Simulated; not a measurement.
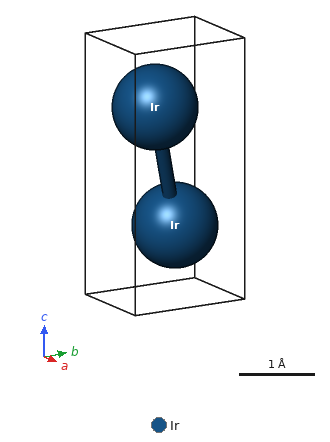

**Figure 1.** The starting structure (ball-and-stick view of the cell of the calculation, seen slightly off an axis). An atom can appear more than once, as a periodic image.

## Geometry relaxation of Ir (part 1 of 2)

System: Ir (2 atoms in the cell).
Method: DFT, PBE, PAW with the program's default frozen-core files, scalar-relativistic, no spin polarisation.

The structure was built on a prototype by a generator; it need not be a known phase. Its volume is 0.51 times that of the source entry. It belongs to a series of runs on one base structure; here: hcp relaxed under pressure, PAW files.

Input file:
```yaml
crystal:
  lattice:
    - [2.1899396334, 0.0, 0.0]
    - [-1.0949698167, 1.8965433553, 0.0]
    - [0.0, 0.0, 3.5477022062]
  atoms:
    - { symbol: Ir, position: [0.3333333333, 0.6666666667, 0.25] }
    - { symbol: Ir, position: [0.6666666667, 0.3333333333, 0.75] }
kpoints:
  mp_grid: { grid: [20, 20, 11] }
scf:
  occupations: { method: fermi_dirac, width: 0.08 }
hamiltonian:
  xc: pbe
  pseudopotentials: { kind: paw }
output:
  forces: true
  stress: true
  eigenvalues: true
  write_density: true
  write_potential: true
  elf: true
  volumetric_format: npy
relax:
  f_tol: 0.005
  max_steps: 40
  cell: { p_target: 1200.0, stress_tol: 0.6 }
```

Run on 1 thread of Arm Neoverse N1, 24 GiB of memory available, shared host.

Run as:
```bash
dft run input.yaml --threads 1 --pin off --max-ram 3584MiB --backend cpu --events-out ev --progress --plain --runs-dir out
```

The program's output:
```
Engine: dft, aarch64-unknown-linux-gnu
Pseudopotentials: kind: paw
Pseudopotential: Ir, paw, valence charge 17, recommended cutoff 420 eV (normal), Ir.paw
Functional definition: PBE
  parameter kappa = 0.804
  parameter beta = 0.06672455060314922
  exchange = pbe_x(kappa = kappa, mu = beta*pi^2/3)
  correlation = pbe_c(beta = beta)
Crystal: 2 atoms, lattice volume = 14.735 Å³
Basis set: ecut = 420 eV, 287 PW (Γ), exchange–correlation on 30×30×48 points (8 copies of the dense FFT grid, shifted against one another)
Bands: 21, of which v1, the nominal top of the filled ones, is band 17 counted from 1 (16 counted from 0)
Symmetry: 24 space group operations
Space group: P63/mmc (ITA 194), of the structure as read, at distance tolerance 2.5e-5 Å
k-points: 264 of 4400
Non-local potential: Ir, projectors of the file, l = 0: 3, l = 1: 2, l = 2: 2, l = 3: 1
PAW form: soft (Blöchl's): semilocal exchange-correlation on the pseudo side does not see the compensation charge
PAW one-centre angular grid: Ir, 590 points (default); XC on 64 Gauss nodes
Initial density: superposition of atomic densities (neutral atoms: chi_scale 0, normalization atom), corrected by the library's trained network
Initial wavefunctions: pseudopotential atomic-orbital guess
Functional: x = pbe(κ = 0.804, μ = 0.2195149727645171), c = pbe(β = 0.06672455060314922)
SCF iter   1: F=—  HF=-23893.942170 eV  |F-HF|=—  |Δ(HF+E_count)|=         —  Δρ=1.14e0  dr2=1.15e2  ethr=1.77e-3  ⟨swp⟩=6.7  Hψ=30101  notcnv=0
preconditioner: auto → none  [metal: Δε(μ)=0.009 eV  Ē_g=16.745 eV  σ=0.080 eV  W_gap=0.03  n_scr=2 (ndim 8)  ℏωp=41.0 eV  f_vac=0.000  D(μ)=0.89/eV (n_scr^D=2)  sad-step TF]
SCF iter   2: F=—  HF=-23856.563441 eV  |F-HF|=—  |Δ(HF+E_count)|=    3.74e1  Δρ=6.23e-1  dr2=3.42e1  ethr=1.77e-3  ⟨swp⟩=4.2  Hψ=18695  notcnv=0
SCF iter   3: F=—  HF=-23841.998270 eV  |F-HF|=—  |Δ(HF+E_count)|=    1.46e1  Δρ=2.78e-2  dr2=4.15e-2  ethr=1.77e-3  ⟨swp⟩=4.2  Hψ=17853  notcnv=0
SCF iter   4: F=—  HF=-23842.050707 eV  |F-HF|=—  |Δ(HF+E_count)|=   5.24e-2  Δρ=8.43e-3  dr2=6.20e-3  ethr=1.22e-4  ⟨swp⟩=2.0  Hψ=13068  notcnv=0  defer=11
SCF iter   5: F=—  HF=-23842.049602 eV  |F-HF|=—  |Δ(HF+E_count)|=   1.11e-3  Δρ=9.52e-4  dr2=6.07e-5  ethr=1.82e-5  ⟨swp⟩=2.1  Hψ=9440  notcnv=0  defer=11
SCF iter   6: F=—  HF=-23842.049602 eV  |F-HF|=—  |Δ(HF+E_count)|=   6.17e-7  Δρ=6.97e-5  dr2=2.19e-7  ethr=1.79e-7  ⟨swp⟩=2.0  Hψ=9691  notcnv=0  defer=11
SCF iter   7: F=-23842.049602 eV  HF=-23842.049602 eV  |F-HF|=1.71e-9  |Δ(HF+E_count)|=   3.47e-8  Δρ=7.80e-6  dr2=3.92e-9  ethr=2.94e-10  ⟨swp⟩=11.5  Hψ=43849  notcnv=0
SCF 1 converged in 7 iterations: F = -23842.049602 eV  dr2 = 3.92e-9
  greatest PAW one-centre occupation: 1.025 electrons in one spin orbital (limit 2), on the Ir atom at site 1 (counted from 0), in its partial waves of l = 1
relax step   1: F+E_penalty+E_count = -23842.04960223 eV  Δ(F+E_penalty+E_count) = +0.000e0 eV  max|allowed force component| = 9.252e-18 eV/Å  Δτ_max = 0.0000 Å  P = +1193.735 GPa  Ω = 14.735 Å³  (7 SCF iters, dr2 threshold 1.00e-7 eV, accepted)
Crystal: 2 atoms, lattice volume = 14.662 Å³
Initial density: handed on by an earlier stage of this run
Initial wavefunctions: those handed on with the density
iter 1 solved again at ethr=5.49e-7 eV; its pass at ethr=3.10e-3 eV (dr2=1.87e-4 eV) is discarded
SCF iter   1: F=—  HF=-23841.510306 eV  |F-HF|=—  |Δ(HF+E_count)|=         —  Δρ=2.18e-3  dr2=2.03e-4  ethr=5.49e-7  ⟨swp⟩=2.5  Hψ=34411  notcnv=0
preconditioner: auto → none  [metal: Δε(μ)=0.018 eV  Ē_g=16.799 eV  σ=0.080 eV  W_gap=0.06  n_scr=2 (ndim 8)  ℏωp=41.1 eV  f_vac=0.000  D(μ)=0.88/eV (n_scr^D=2)]
SCF iter   2: F=—  HF=-23841.510289 eV  |F-HF|=—  |Δ(HF+E_count)|=   1.68e-5  Δρ=9.66e-4  dr2=2.72e-5  ethr=5.49e-7  ⟨swp⟩=2.1  Hψ=9166  notcnv=0
SCF iter   3: F=—  HF=-23841.510292 eV  |F-HF|=—  |Δ(HF+E_count)|=   2.67e-6  Δρ=1.22e-4  dr2=3.08e-7  ethr=7.99e-8  ⟨swp⟩=2.3  Hψ=8924  notcnv=0
iter 4 did not close the SCF: its close was put off for the readings that it lacked (scf_convergence_deferred on its scf_iter line)
SCF iter   4: F=-23841.510292 eV  HF=-23841.510292 eV  |F-HF|=5.68e-10  |Δ(HF+E_count)|=   3.39e-7  Δρ=8.10e-6  dr2=1.97e-9  ethr=9.05e-10  ⟨swp⟩=2.3  Hψ=10075  notcnv=0
iter 5 did not close the SCF: its close was put off for the readings that it lacked (scf_convergence_deferred on its scf_iter line)
SCF iter   5: F=-23841.510292 eV  HF=-23841.510292 eV  |F-HF|=0.00e0  |Δ(HF+E_count)|=  8.40e-10  Δρ=1.66e-6  dr2=8.97e-11  ethr=5.80e-12  ⟨swp⟩=2.2  Hψ=10128  notcnv=0
SCF iter   6: F=-23841.510292 eV  HF=-23841.510292 eV  |F-HF|=7.28e-12  |Δ(HF+E_count)|=    0.00e0  Δρ=1.48e-7  dr2=6.67e-13  ethr=1.00e-12  ⟨swp⟩=5.2  Hψ=25756  notcnv=0
SCF 2 converged in 6 iterations: F = -23841.510292 eV  dr2 = 6.67e-13
  greatest PAW one-centre occupation: 1.026 electrons in one spin orbital (limit 2), on the Ir atom at site 1 (counted from 0), in its partial waves of l = 1
relax step   2: F+E_penalty+E_count = -23841.51029249 eV  Δ(F+E_penalty+E_count) = +5.393e-1 eV  max|allowed force component| = 9.714e-17 eV/Å  Δτ_max = 0.0000 Å  P = +1215.143 GPa  Ω = 14.662 Å³  energy of the carried Pulay correction = +1.470e-4 eV  (6 SCF iters, dr2 threshold 2.00e-7 eV, accepted)
Crystal: 2 atoms, lattice volume = 14.726 Å³
iter 1 solved again at ethr=3.49e-7 eV; its pass at ethr=3.10e-3 eV (dr2=1.19e-4 eV) is discarded
SCF iter   1: F=—  HF=-23841.997708 eV  |F-HF|=—  |Δ(HF+E_count)|=         —  Δρ=1.04e-3  dr2=7.64e-5  ethr=3.49e-7  ⟨swp⟩=3.2  Hψ=30896  notcnv=0
preconditioner: auto → none  [metal: Δε(μ)=0.030 eV  Ē_g=16.720 eV  σ=0.080 eV  W_gap=0.09  n_scr=2 (ndim 8)  ℏωp=41.1 eV  f_vac=0.000  D(μ)=0.90/eV (n_scr^D=2)]
SCF iter   2: F=—  HF=-23841.997693 eV  |F-HF|=—  |Δ(HF+E_count)|=   1.45e-5  Δρ=3.54e-4  dr2=5.51e-6  ethr=2.25e-7  ⟨swp⟩=2.4  Hψ=9042  notcnv=0
SCF iter   3: F=—  HF=-23841.997699 eV  |F-HF|=—  |Δ(HF+E_count)|=   5.80e-6  Δρ=6.45e-5  dr2=8.48e-8  ethr=1.62e-8  ⟨swp⟩=2.2  Hψ=9302  notcnv=0
iter 4 did not close the SCF: its close was put off for the readings that it lacked (scf_convergence_deferred on its scf_iter line)
SCF iter   4: F=-23841.997700 eV  HF=-23841.997700 eV  |F-HF|=2.91e-11  |Δ(HF+E_count)|=   4.04e-7  Δρ=3.37e-6  dr2=5.35e-10  ethr=2.50e-10  ⟨swp⟩=2.1  Hψ=9775  notcnv=0
iter 5 did not close the SCF: its close was put off for the readings that it lacked (scf_convergence_deferred on its scf_iter line)
SCF iter   5: F=-23841.997700 eV  HF=-23841.997700 eV  |F-HF|=1.46e-11  |Δ(HF+E_count)|=  3.64e-11  Δρ=6.47e-7  dr2=1.08e-11  ethr=1.57e-12  ⟨swp⟩=2.8  Hψ=10311  notcnv=0
SCF iter   6: F=-23841.997700 eV  HF=-23841.997700 eV  |F-HF|=1.09e-11  |Δ(HF+E_count)|=  7.28e-12  Δρ=4.27e-8  dr2=1.38e-13  ethr=1.00e-12  ⟨swp⟩=4.4  Hψ=23955  notcnv=0
SCF 3 converged in 6 iterations: F = -23841.997700 eV  dr2 = 1.38e-13
relax step   3: F+E_penalty+E_count = -23841.99769962 eV  Δ(F+E_penalty+E_count) = -4.874e-1 eV  max|allowed force component| = 2.961e-16 eV/Å  Δτ_max = 0.0000 Å  P = +1195.748 GPa  Ω = 14.726 Å³  energy of the carried Pulay correction = +1.013e-5 eV  (6 SCF iters, dr2 threshold 2.00e-7 eV, accepted)
Crystal: 2 atoms, lattice volume = 14.710 Å³
iter 1 solved again at ethr=2.29e-8 eV; its pass at ethr=3.10e-3 eV (dr2=7.79e-6 eV) is discarded
SCF iter   1: F=—  HF=-23841.875212 eV  |F-HF|=—  |Δ(HF+E_count)|=         —  Δρ=2.42e-4  dr2=5.06e-6  ethr=2.29e-8  ⟨swp⟩=2.9  Hψ=29281  notcnv=0
preconditioner: auto → none  [metal: Δε(μ)=0.029 eV  Ē_g=16.737 eV  σ=0.080 eV  W_gap=0.09  n_scr=2 (ndim 8)  ℏωp=41.1 eV  f_vac=0.000  D(μ)=0.90/eV (n_scr^D=8)]
SCF iter   2: F=—  HF=-23841.875203 eV  |F-HF|=—  |Δ(HF+E_count)|=   8.86e-6  Δρ=6.68e-5  dr2=2.60e-7  ethr=1.49e-8  ⟨swp⟩=2.6  Hψ=9246  notcnv=0
iter 3 did not close the SCF: its close was put off for the readings that it lacked (scf_convergence_deferred on its scf_iter line)
SCF iter   3: F=-23841.875204 eV  HF=-23841.875204 eV  |F-HF|=2.99e-8  |Δ(HF+E_count)|=   3.23e-7  Δρ=1.24e-5  dr2=3.16e-9  ethr=7.64e-10  ⟨swp⟩=2.0  Hψ=9186  notcnv=0
iter 4 did not close the SCF: its close was put off for the readings that it lacked (scf_convergence_deferred on its scf_iter line)
SCF iter   4: F=-23841.875204 eV  HF=-23841.875204 eV  |F-HF|=2.91e-11  |Δ(HF+E_count)|=   3.04e-8  Δρ=7.85e-7  dr2=2.74e-11  ethr=9.29e-12  ⟨swp⟩=2.0  Hψ=10046  notcnv=0
iter 5 did not close the SCF: its close was put off for the readings that it lacked (scf_convergence_deferred on its scf_iter line)
SCF iter   5: F=-23841.875204 eV  HF=-23841.875204 eV  |F-HF|=0.00e0  |Δ(HF+E_count)|=  2.18e-11  Δρ=1.18e-7  dr2=3.68e-13  ethr=1.00e-12  ⟨swp⟩=1.1  Hψ=5573  notcnv=0
iter 6 did not close the SCF: its close was put off for the readings that it lacked (scf_convergence_deferred on its scf_iter line)
SCF iter   6: F=-23841.875204 eV  HF=-23841.875204 eV  |F-HF|=7.28e-12  |Δ(HF+E_count)|=  3.64e-12  Δρ=1.86e-8  dr2=2.07e-14  ethr=1.00e-12  ⟨swp⟩=1.0  Hψ=5544  notcnv=0
SCF iter   7: F=-23841.875204 eV  HF=-23841.875204 eV  |F-HF|=0.00e0  |Δ(HF+E_count)|=  7.28e-12  Δρ=5.13e-9  dr2=1.54e-15  ethr=1.00e-12  ⟨swp⟩=3.8  Hψ=19638  notcnv=0
SCF 4 converged in 7 iterations: F = -23841.875204 eV  dr2 = 1.54e-15
relax step   4: F+E_penalty+E_count = -23841.87520373 eV  Δ(F+E_penalty+E_count) = +1.225e-1 eV  max|allowed force component| = 1.064e-16 eV/Å  Δτ_max = 0.0000 Å  P = +1200.698 GPa  Ω = 14.710 Å³  energy of the carried Pulay correction = +4.639e-5 eV  (7 SCF iters, dr2 threshold 2.00e-7 eV, accepted)
Crystal: 2 atoms, lattice volume = 14.712 Å³
iter 1 solved again at ethr=6.19e-10 eV; its pass at ethr=3.10e-3 eV (dr2=2.11e-7 eV) is discarded
SCF iter   1: F=—  HF=-23841.892313 eV  |F-HF|=—  |Δ(HF+E_count)|=         —  Δρ=4.89e-5  dr2=1.53e-7  ethr=6.19e-10  ⟨swp⟩=3.2  Hψ=30598  notcnv=0
preconditioner: auto → none  [metal: Δε(μ)=0.029 eV  Ē_g=16.734 eV  σ=0.080 eV  W_gap=0.09  n_scr=2 (ndim 8)  ℏωp=41.1 eV  f_vac=0.000  D(μ)=0.90/eV (n_scr^D=8)]
iter 2 did not close the SCF: its close was put off for the readings that it lacked (scf_convergence_deferred on its scf_iter line)
SCF iter   2: F=-23841.892305 eV  HF=-23841.892305 eV  |F-HF|=4.48e-9  |Δ(HF+E_count)|=   7.91e-6  Δρ=1.89e-5  dr2=1.28e-8  ethr=4.51e-10  ⟨swp⟩=2.2  Hψ=8555  notcnv=0
iter 3 did not close the SCF: its close was put off for the readings that it lacked (scf_convergence_deferred on its scf_iter line)
SCF iter   3: F=-23841.892305 eV  HF=-23841.892305 eV  |F-HF|=4.80e-10  |Δ(HF+E_count)|=   6.12e-9  Δρ=3.61e-6  dr2=2.51e-10  ethr=3.78e-11  ⟨swp⟩=2.2  Hψ=8913  notcnv=0
iter 4 did not close the SCF: its close was put off for the readings that it lacked (scf_convergence_deferred on its scf_iter line)
SCF iter   4: F=-23841.892305 eV  HF=-23841.892305 eV  |F-HF|=3.64e-12  |Δ(HF+E_count)|=  5.24e-10  Δρ=1.65e-7  dr2=1.40e-12  ethr=1.00e-12  ⟨swp⟩=2.2  Hψ=8934  notcnv=0
iter 5 did not close the SCF: its close was put off for the readings that it lacked (scf_convergence_deferred on its scf_iter line)
SCF iter   5: F=-23841.892305 eV  HF=-23841.892305 eV  |F-HF|=7.28e-12  |Δ(HF+E_count)|=  7.28e-12  Δρ=2.73e-8  dr2=2.49e-14  ethr=1.00e-12  ⟨swp⟩=1.0  Hψ=5544  notcnv=0
SCF iter   6: F=-23841.892305 eV  HF=-23841.892305 eV  |F-HF|=0.00e0  |Δ(HF+E_count)|=  1.09e-11  Δρ=3.38e-9  dr2=3.27e-16  ethr=1.00e-12  ⟨swp⟩=3.6  Hψ=19479  notcnv=0
SCF 5 converged in 6 iterations: F = -23841.892305 eV  dr2 = 3.27e-16
relax step   5: F+E_penalty+E_count = -23841.89230495 eV  Δ(F+E_penalty+E_count) = -1.710e-2 eV  max|allowed force component| = 7.401e-17 eV/Å  Δτ_max = 0.0000 Å  P = +1200.002 GPa  Ω = 14.712 Å³  energy of the carried Pulay correction = +4.120e-5 eV  (6 SCF iters, dr2 threshold 2.00e-7 eV, accepted)
Initial wavefunctions: pseudopotential atomic-orbital guess (no wavefunctions were taken with the density)
iter 1 solved again at ethr=1.26e-9 eV; its pass at ethr=3.10e-3 eV (dr2=4.29e-7 eV) is discarded
SCF iter   1: F=—  HF=-23841.892263 eV  |F-HF|=—  |Δ(HF+E_count)|=         —  Δρ=3.81e-5  dr2=3.25e-8  ethr=1.26e-9  ⟨swp⟩=4.7  Hψ=45786  notcnv=0
SCF iter   2: F=—  HF=-23841.892255 eV  |F-HF|=—  |Δ(HF+E_count)|=   8.10e-6  Δρ=1.73e-5  dr2=5.85e-9  ethr=9.55e-11  ⟨swp⟩=2.8  Hψ=9326  notcnv=0
iter 3 did not close the SCF: its close was put off for the readings that it lacked (scf_convergence_deferred on its scf_iter line)
SCF iter   3: F=-23841.892255 eV  HF=-23841.892255 eV  |F-HF|=6.55e-11  |Δ(HF+E_count)|=   2.39e-9  Δρ=1.81e-6  dr2=5.63e-11  ethr=1.72e-11  ⟨swp⟩=2.0  Hψ=10001  notcnv=0
iter 4 did not close the SCF: its close was put off for the readings that it lacked (scf_convergence_deferred on its scf_iter line)
SCF iter   4: F=-23841.892255 eV  HF=-23841.892255 eV  |F-HF|=1.46e-11  |Δ(HF+E_count)|=  5.82e-11  Δρ=1.93e-7  dr2=9.63e-13  ethr=1.00e-12  ⟨swp⟩=1.1  Hψ=5559  notcnv=0
iter 5 did not close the SCF: its close was put off for the readings that it lacked (scf_convergence_deferred on its scf_iter line)
SCF iter   5: F=-23841.892255 eV  HF=-23841.892255 eV  |F-HF|=7.28e-12  |Δ(HF+E_count)|=  1.09e-11  Δρ=2.76e-8  dr2=4.66e-14  ethr=1.00e-12  ⟨swp⟩=1.0  Hψ=5544  notcnv=0
iter 6 did not close the SCF: its close was put off for the readings that it lacked (scf_convergence_deferred on its scf_iter line)
SCF iter   6: F=-23841.892255 eV  HF=-23841.892255 eV  |F-HF|=3.64e-12  |Δ(HF+E_count)|=  3.64e-12  Δρ=4.71e-9  dr2=1.76e-15  ethr=1.00e-12  ⟨swp⟩=1.0  Hψ=5544  notcnv=0
SCF iter   7: F=-23841.892255 eV  HF=-23841.892255 eV  |F-HF|=3.64e-12  |Δ(HF+E_count)|=    0.00e0  Δρ=1.35e-9  dr2=1.32e-16  ethr=1.00e-12  ⟨swp⟩=3.3  Hψ=17028  notcnv=0
SCF 6 converged in 7 iterations: F = -23841.892255 eV  dr2 = 1.32e-16
relax step   6: F+E_penalty+E_count = -23841.89225488 eV  Δ(F+E_penalty+E_count) = +5.006e-5 eV  max|allowed force component| = 7.401e-17 eV/Å  Δτ_max = 0.0000 Å  P = +1200.007 GPa  Ω = 14.712 Å³  stress off target by 1.58e-2 GPa  SCF on the basis re-selected at this cell (its energy is not comparable with the rows above)  (7 SCF iters)
```

The run behind this (2 atoms in its input) took 52 s of wall time on one thread of Arm Neoverse N1. The machine was shared, and the program was a development build.
